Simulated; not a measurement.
# BH8NSi2: single point in a Gaussian basis, by script

Aim: a single point in a Gaussian basis, for BH8NSi2, run from a script. SMILES: B[SiH2]N[SiH3].

Program: an electronic-structure code, driven from Python. Level of theory: B3LYP+D3(BJ)/cc-pVTZ. These are calculated values, not measurements.

**1. The structure**

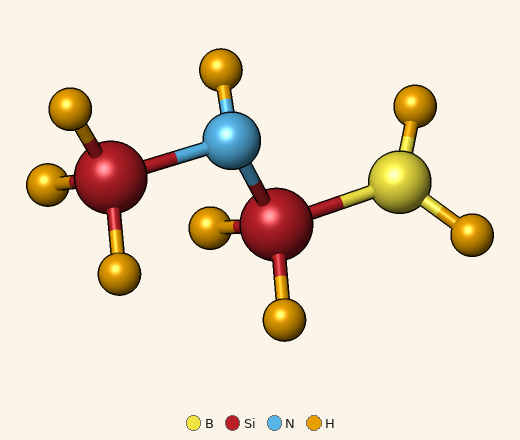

The starting structure, viewed from a chosen angle; boron yellow, silicon red, nitrogen blue, hydrogen amber.

No structure file is read: the coordinates are typed or built in the script.

**2. The code**

File energy_bh8nsi2.py:

```python
import dft as az
from ase import Atoms
import numpy as np

atoms = Atoms(["B", "Si", "N", "Si", "H", "H", "H", "H", "H", "H", "H", "H"], positions=[
    (-1.7578, 1.7365, 0.1605),
    (-0.8594, 0.1341, -0.243),
    (0.8284, 0.3184, 0.2204),
    (1.7579, -1.2205, -0.1341),
    (-2.3303, 2.3732, -0.7403),
    (-1.8541, 2.201, 1.2561),
    (-1.444, -0.9637, 0.5165),
    (-0.907, -0.1219, -1.6908),
    (0.8816, 0.4464, 1.3146),
    (1.0393, -2.3265, 0.6304),
    (3.0822, -1.1407, 0.3024),
    (1.64, -1.4915, -1.5586),
])
system = az.Crystal.molecule_from_ase(atoms)

setup = system.calculation()
setup = setup.basis(gaussian="cc-pVTZ")
setup = setup.functional("b3lyp", dispersion="d3bj").forces()
trace = []
res = setup.session().plan().execute(on_event=trace.append)
rep = res.report
for event in trace:
    if event["event"] == "mean_field_evaluation" and event["data"]["evaluation"] <= 25:
        print("pass {evaluation:3d}  E = {energy_ev:.6f} eV  gradient {gradient_ev:.1e}".format(**event["data"]))

print(f"E = {rep['free_energy_ev']:.6f} eV = {rep['free_energy_ev'] / 27.211386246:.7f} Ha")
print("converged:", rep["converged"], " doubts:", rep["published_state_doubts"] or "none")

symbols = [site.symbol for site in system.cartesian_sites]
forces = np.array(rep["forces_ev_ang"])
print("largest force", round(float(np.linalg.norm(forces, axis=1).max()), 4), "eV/A, rms", round(float(np.sqrt((forces ** 2).mean())), 4))

charges = rep["charge_distribution"]
print("dipole moment", round(4.803205 * float(np.linalg.norm(charges["dipole_moment_e_ang"])), 3), "D")
print("Mulliken:", [(s, round(q, 3)) for s, q in zip(symbols, charges["mulliken_charges_e"])])
```

**3. Launch**

On the command line:

```sh
> python energy_bh8nsi2.py
```

The program printed:

```text
pass   1  E = -18046.827254 eV  gradient 6.0e+01
pass   2  E = -18027.970221 eV  gradient 1.0e+02
pass   3  E = -18053.360768 eV  gradient 1.4e+01
pass   4  E = -18053.889219 eV  gradient 3.7e+00
pass   5  E = -18053.930731 eV  gradient 8.1e-01
pass   6  E = -18053.932625 eV  gradient 2.2e-01
pass   7  E = -18053.931597 eV  gradient 2.2e-01
pass   8  E = -18053.931738 eV  gradient 3.1e-02
pass   9  E = -18053.962811 eV  gradient 3.3e-01
pass  10  E = -18053.962936 eV  gradient 3.7e-02
pass  11  E = -18053.962937 eV  gradient 1.5e-02
pass  12  E = -18053.962938 eV  gradient 2.1e-03
pass  13  E = -18053.962936 eV  gradient 5.7e-03
pass  14  E = -18053.962936 eV  gradient 2.9e-04
pass  15  E = -18053.962936 eV  gradient 1.0e-04
pass  16  E = -18053.962936 eV  gradient 2.4e-05
pass  17  E = -18053.962936 eV  gradient 2.5e-05
E = -18054.445523 eV = -663.4886352 Ha
converged: True  doubts: none
largest force 3.0941 eV/A, rms 1.0742
dipole moment 0.888 D
Mulliken: [('B', -0.105), ('Si', 0.221), ('N', -0.382), ('Si', 0.224), ('H', 0.039), ('H', 0.047), ('H', -0.05), ('H', -0.036), ('H', 0.123), ('H', -0.058), ('H', -0.002), ('H', -0.021)]
```

It took 12 s on 1 thread of Arm Neoverse V2, shared host; peak memory 0.71 GiB.

**4. What the engine kept of the run**

From the engine's report, whether the script printed it or not:

```tsv
item	value
SCF cycles in all	17
orbitals	240
total energy (eV)	-18054.44552
```

**5. Again, from the shell**

The engine's input of that run, saved to a file, gives the whole log.

File input.yaml:

```yaml
crystal:
  periodic: [false, false, false]
  atoms:
    - { symbol: B, position_ang: [-1.7578, 1.7365, 0.1605] }
    - { symbol: Si, position_ang: [-0.8594, 0.1341, -0.243] }
    - { symbol: "N", position_ang: [0.8284, 0.3184, 0.2204] }
    - { symbol: Si, position_ang: [1.7579, -1.2205, -0.1341] }
    - { symbol: H, position_ang: [-2.3303, 2.3732, -0.7403] }
    - { symbol: H, position_ang: [-1.8541, 2.201, 1.2561] }
    - { symbol: H, position_ang: [-1.444, -0.9637, 0.5165] }
    - { symbol: H, position_ang: [-0.907, -0.1219, -1.6908] }
    - { symbol: H, position_ang: [0.8816, 0.4464, 1.3146] }
    - { symbol: H, position_ang: [1.0393, -2.3265, 0.6304] }
    - { symbol: H, position_ang: [3.0822, -1.1407, 0.3024] }
    - { symbol: H, position_ang: [1.64, -1.4915, -1.5586] }
basis:
  gaussian: { orbitals: cc-pVTZ }
hamiltonian:
  xc: b3lyp
  dispersion: d3bj
output:
  forces: true
```

On the command line:

```sh
> dft run input.yaml --threads 1 --pin off --max-ram 4096MiB --backend cpu --events-out ev --progress --plain --runs-dir out
```

The program printed:

```text
Warning: RAYON_NUM_THREADS=1 ignored (pool sized by the plan → 1); use --threads N
Engine: dft, aarch64-unknown-linux-gnu
Functional definition: B3LYP
  parameter a0 = 0.2
  parameter ax = 0.72
  parameter ac = 0.81
  exchange = (1 - a0 - ax)*slater_x + ax*b88_x + a0*exact_x
  correlation = (1 - ac)*vwn_rpa_c + ac*lyp_c
1435 factors; their error is unknown
mean field evaluation 1: about -18046.8273 eV, gradient 6.0e1 eV
mean field evaluation 2: about -18027.9702 eV, gradient 1.0e2 eV
mean field evaluation 4: about -18053.8892 eV, gradient 3.7e0 eV
mean field evaluation 8: about -18053.9317 eV, gradient 3.1e-2 eV
mean field evaluation 16: about -18053.9629 eV, gradient 2.4e-5 eV
mean field -18053.96293613 eV, -663.4709004870 hartree, gradient 2.5e-5 eV, S^2 0.000000; 0 other end points of the search recorded, 0 dependent functions left out
the calculation of the forces begins
reference -18053.96324529 eV, -663.4709118487 hartree; 24, 24 occupied and 216, 216 virtual orbitals, 1435 factors
Total energy: -18054.44552337 eV, -663.4886352410 hartree
Atom 0 at    -1.757800     1.736500     0.160500 Å, force    -1.782340     2.519365    -0.221950 eV/Å
Atom 1 at    -0.859400     0.134100    -0.243000 Å, force     1.159019    -0.823850    -0.358470 eV/Å
Atom 2 at     0.828400     0.318400     0.220400 Å, force     1.086874    -1.189753     2.339226 eV/Å
Atom 3 at     1.757900    -1.220500    -0.134100 Å, force    -2.740400     0.663521     0.630344 eV/Å
Atom 4 at    -2.330300     2.373200    -0.740300 Å, force     0.441683    -0.440857     0.804031 eV/Å
Atom 5 at    -1.854100     2.201000     1.256100 Å, force     0.110571    -0.010376    -0.052712 eV/Å
Atom 6 at    -1.444000    -0.963700     0.516500 Å, force    -0.517917    -0.653962     0.131496 eV/Å
Atom 7 at    -0.907000    -0.121900    -1.690800 Å, force     0.101361    -0.326789    -0.214596 eV/Å
Atom 8 at     0.881600     0.446400     1.314600 Å, force    -0.109086    -0.080818    -2.745059 eV/Å
Atom 9 at     1.039300    -2.326500     0.630400 Å, force     0.439828     0.212610    -0.343938 eV/Å
Atom 10 at     3.082200    -1.140700     0.302400 Å, force     1.745333     0.178579     0.502869 eV/Å
Atom 11 at     1.640000    -1.491500    -1.558600 Å, force     0.065075    -0.047672    -0.471241 eV/Å
Dipole moment:     0.065604    -0.052142     0.164827 e Å
```

Wall time 12 s (1 thread of Arm Neoverse V2, shared host); peak memory 0.63 GiB.

Script and command line differ by 0.000 meV in the energy.

**6. Outcome**

```
     quantity           value
 total energy  -18054.4455 eV
largest force      3.094 eV/Å
dipole moment          0.89 D
```

In words: Forces reach 3.09 eV/Å, so the atoms aren't at rest. Notes:
- The geometry is a force-field or estimated start, not a minimum of this method, and the basis set is short of its limit.
- b3lyp holds the VWN-RPA fit, as in Gaussian; the form of ORCA and Turbomole is b3lyp5.
- Early passes use coarser integrals and grids, so their energies can't be compared with the last.
